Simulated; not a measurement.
A series of calculations on C$_{2}$H$_{6}$ClNSi$_{2}$

**1. Relaxation**

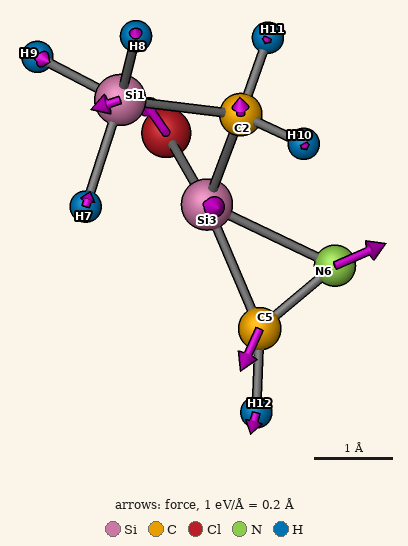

Starting geometry of C₂H₆ClNSi₂ with the computed forces as purple arrows. The picture is a ball-and-stick view, seen from a free direction.

The run was meant to prepare an end point of a later path (torsion) calculation, from a guessed geometry; whether the relaxed structure still is that end point isn't judged here.

All numbers below come from RKS BLYP-D4/STO-3G.

Input file:
```yaml
crystal:
  periodic: [false, false, false]
  atoms:
    - { symbol: Si, position_ang: [0.1356, -1.8837, -0.4189] }
    - { symbol: C, position_ang: [0.5472, -0.4251, 0.6503] }
    - { symbol: Si, position_ang: [-0.6151, 0.9082, 0.1313] }
    - { symbol: Cl, position_ang: [-2.2216, 1.0009, 1.2413] }
    - { symbol: C, position_ang: [-0.0904, 2.3653, -0.6622] }
    - { symbol: "N", position_ang: [0.3758, 2.4277, 0.5267] }
    - { symbol: H, position_ang: [0.2493, -1.4541, -1.8558] }
    - { symbol: H, position_ang: [1.0091, -2.9834, -0.178] }
    - { symbol: H, position_ang: [-1.3152, -2.2339, -0.1609] }
    - { symbol: H, position_ang: [1.6026, -0.154, 0.5137] }
    - { symbol: H, position_ang: [0.4354, -0.68, 1.7306] }
    - { symbol: H, position_ang: [-0.0357, 3.0571, -1.4841] }
basis:
  gaussian: { orbitals: STO-3G }
hamiltonian:
  xc: blyp
  dispersion: d4
relax:
  f_tol: 0.015
  max_steps: 40
```

Launched with:
```bash
dft run input.yaml --threads 1 --pin off --max-ram 2048MiB --backend cpu --events-out ev --progress --plain --runs-dir out
```

What follows when this structure is relaxed?

It isn't relaxed: the largest force vector, on Cl4, is 4.75 eV/Å. The final displacements have little in common with the starting forces (cosine between the two patterns 0.23). The energy falls by 25.0 kcal/mol in 8 accepted moves (9 points after the start). Largest force component: 4 eV/Å at the start, 0.01 eV/Å at the end. The line search rejected the trial step at point 3 of the run, counted from 0. The largest move after the best rigid fit is that of Si3, 0.43 Å. Largest moves by element: Si 0.43 Å, N 0.41 Å, Cl 0.31 Å, H 0.16 Å, C 0.07 Å. Near-neighbour distances that change, for instance: Si3–Cl4 1.955 → 2.122 Å, C5–N6 1.279 → 1.366 Å, Si1–H9 1.515 → 1.453 Å, Si1–H7 1.504 → 1.454 Å. Bond angles that change, for instance: C2–Si3–N6 101.3° → 123.9°, Cl4–Si3–N6 106.2° → 117.1°, Si1–C2–Si3 105.5° → 114.9°. Cost: 43 s on 1 thread of Arm Neoverse V1 (shared host), peak memory 0.15 GiB.

Limits of the set-up: STO-3G is a minimal basis, so the numbers are rough.

**2. Relaxation**

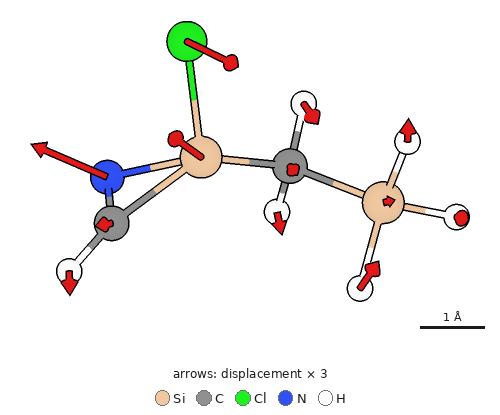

This is a relaxation of C2H6ClNSi2. The starting structure is drawn; red arrows show the displacements, magnified 3 times. The two geometries are superimposed by the best rigid fit.

Style: ball-and-stick. Shown face on.

The run was meant to prepare an end point of a later path (torsion) calculation, from a guessed geometry; whether the relaxed structure still is that end point isn't judged here.

These are results of RKS BLYP-D4/STO-3G, not measurements.

Input file:
```yaml
crystal:
  periodic: [false, false, false]
  atoms:
    - { symbol: Si, position_ang: [0.1356, -1.8837, -0.4189] }
    - { symbol: C, position_ang: [0.5472, -0.4251, 0.6503] }
    - { symbol: Si, position_ang: [0.27283, -0.9926, 2.38254] }
    - { symbol: Cl, position_ang: [1.90436, -1.63403, 3.24753] }
    - { symbol: C, position_ang: [-0.98944, -0.35723, 3.39797] }
    - { symbol: "N", position_ang: [-0.16507, 0.60421, 3.22252] }
    - { symbol: H, position_ang: [0.2493, -1.4541, -1.8558] }
    - { symbol: H, position_ang: [1.0091, -2.9834, -0.178] }
    - { symbol: H, position_ang: [-1.3152, -2.2339, -0.1609] }
    - { symbol: H, position_ang: [-0.08616, 0.42737, 0.3707] }
    - { symbol: H, position_ang: [1.59841, -0.0922, 0.48101] }
    - { symbol: H, position_ang: [-1.89449, -0.42069, 3.97585] }
basis:
  gaussian: { orbitals: STO-3G }
hamiltonian:
  xc: blyp
  dispersion: d4
relax:
  f_tol: 0.015
  max_steps: 40
```

Run as
```bash
dft run input.yaml --threads 1 --pin off --max-ram 2048MiB --backend cpu --events-out ev --progress --plain --runs-dir out
```

Q: Describe the change and its energy.

A: Cl4 moves most after the best rigid fit: 0.50 Å. By element the largest moves are Cl 0.50 Å, N 0.44 Å, Si 0.39 Å, H 0.23 Å, C 0.11 Å. Some distances before and after: Si3–Cl4 1.955 → 2.122 Å, C5–N6 1.279 → 1.366 Å, Si1–H9 1.515 → 1.454 Å, Si1–H7 1.504 → 1.454 Å. Bond angles that change, for instance: C2–Si3–N6 101.3° → 123.8°, Cl4–Si3–N6 106.2° → 117.1°, Si1–C2–Si3 105.5° → 115.1°. The energy falls by 1.105 eV in 17 geometry steps. The largest force component goes from 3.9 to 0.013 eV/Å. The forces were under the threshold at step 10 (counted from 0), but the run went on from there.

Limits of the set-up: STO-3G is a minimal basis, so the numbers are rough.

**3. Path**

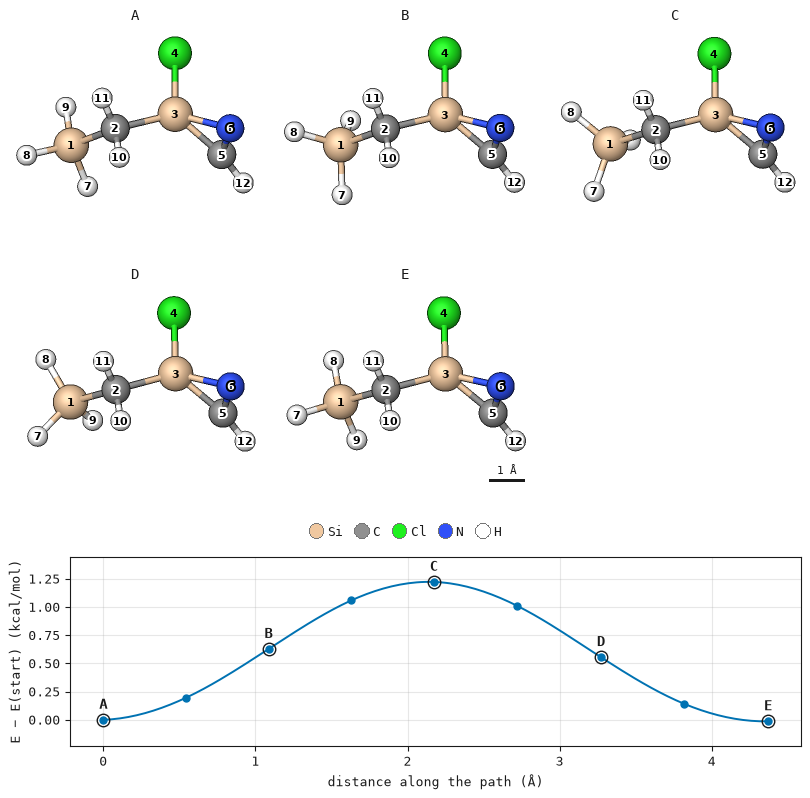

NEB run on C₂H₆ClNSi₂. Images are numbered from 0 (start) to 8 (end). Frames A to E are images 0, 2, 4, 6, 8. Style: ball-and-stick. Shown face on.

Theory: RKS BLYP-D4/STO-3G. Run with 7 movable images; climbing image; force threshold 0.05 eV/Å; iteration limit 53; starting path by image-dependent pair potential.

### What happens along the path, and what is the barrier?

The motion is a rotation about the Si1–C2 bond by about 120°. No bond forms or breaks between the ends. The two ends have nearly the same energy, and the highest point, image 4, lies 1.22 kcal/mol above the start. The band converged in 4 iterations. The largest component of the band force went from 1.3 to 0.019 eV/Å. The climbing image converged on the top of the path. Its vibrational analysis gives one imaginary mode (115i cm⁻¹), as a transition state must have.

Limits of the set-up: STO-3G is a minimal basis, so the numbers are rough.
